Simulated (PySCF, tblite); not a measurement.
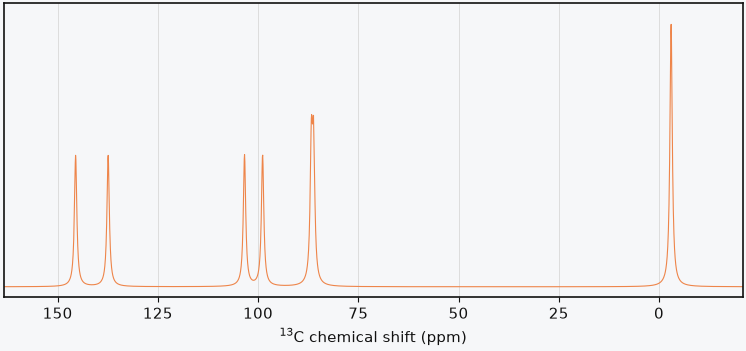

GIAO shifts, PBE0/pcSseg-1, PySCF, at a GFN2-xTB geometry (a minimum by its frequencies), against TMS for ¹³C computed at the same level. Gas phase, fully decoupled, line heights follow the number of nuclei, widths are arbitrary (no quadrupolar broadening); values of one conformer, averaged over methyl-type rotors and exact or near symmetry; other conformers aren't averaged in.

> Which molecule was computed?
A. C₃H₁₀O₂Si₃, SMILES C=C1C[SiH2]O[SiH2][Si@H]1O
B. C₈H₁₀Si, SMILES C#C/C=C(\C#C)[SiH](C)C
C. C₅H₁₃GeNSi, SMILES C[C@]([SiH3])([GeH3])CCC#N, singlet
D. C₅H₁₅GeNSi, SMILES C/N=C\C[C@](C)([SiH3])[GeH3], singlet

Option B. Its ¹³C signals: 145.5 (1 C), 137.4 (1 C), 103.4 (1 C), 98.9 (1 C), 86.7 (1 C), 86.1 (1 C), −3.0 (2 C) ppm.

Caveats: the tight-binding geometry is rougher than a DFT one and adds to the error.
